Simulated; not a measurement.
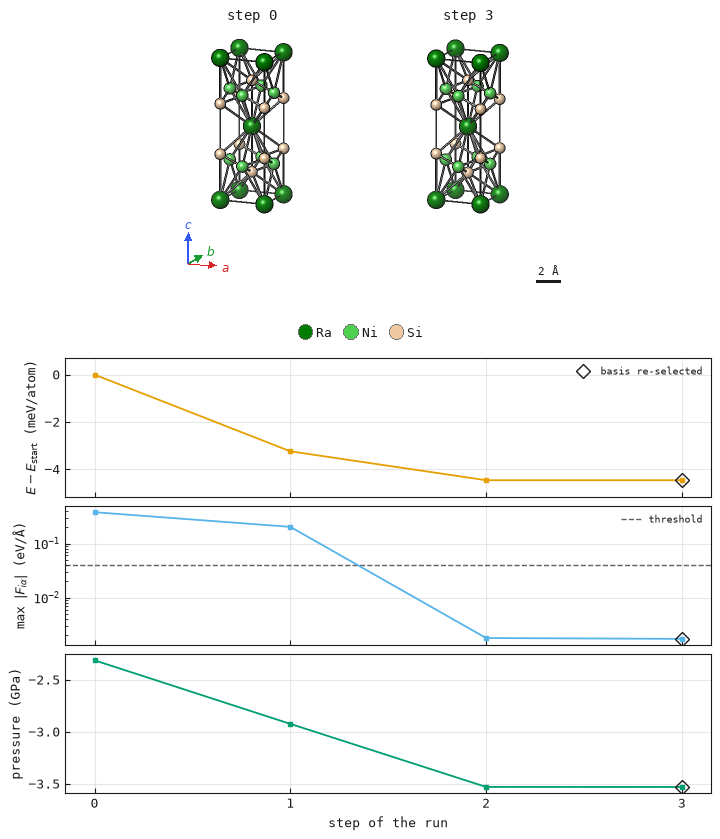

First and last geometry of a relaxation of a crystal of RaSi2Ni2 (built on the ThCr2Si2 type) (coarse preliminary run), with the history of the run. Style: ball-and-stick. Shown: the conventional cell (2 times the calculation's cell), slightly off an axis. Lengths and directions refer to the drawn axes.

Case: volume 22.042 Å^3/atom.

Computed with DFT PBE, scalar-relativistic, plane waves, PAW. Set-up: plane-wave cutoff 600 eV; k-point mesh 6 × 6 × 6; occupations gaussian; smearing width 0.05 eV; collinear spin; cell relaxed at fixed volume; force threshold 0.04 eV/Å; at most 40 steps.

> What do the curves and the structures tell?

It converged. After 2 accepted moves (3 points after the start) the energy has fallen by 4.5 meV per atom. The largest force component goes from 0.38 to 0.0017 eV/Å. Pressure: −2.31 GPa at the start and −3.53 GPa at the end. The SCF was repeated once at an unchanged geometry on a basis and grid sized afresh for the cell, which shifted the energy by less than 0.05 meV per atom at most. The largest moves relative to the cell, 0.053 Å, are those of Si atoms. Ni and Ra stay in place. The drawn cell changes at constant volume: a = b 4.174 → 4.185 Å (+0.2 %), c 12.649 → 12.587 Å (−0.5 %). Near-neighbour distances that change, for instance: Ra–Si 4.080 → 4.114 Å, Ra–Si 3.708 → 3.675 Å, Ni–Si 2.280 → 2.305 Å, Ni–Ra 3.789 → 3.779 Å. The space group stays I4/mmm (No. 139). The program noted that the starting moments weren't kept.

Timing: the PBE fixed-volume relaxation behind this (5 atoms in its input) took 19 s on 8 threads of Arm Neoverse V2, with a peak memory of 1.1 GiB. Command: `dft run input.yaml --threads 8 --pin off --max-ram 12288MiB --backend cpu --events-out ev --progress --plain --runs-dir out`. The host was shared, so the time is rough. The program was a development build.
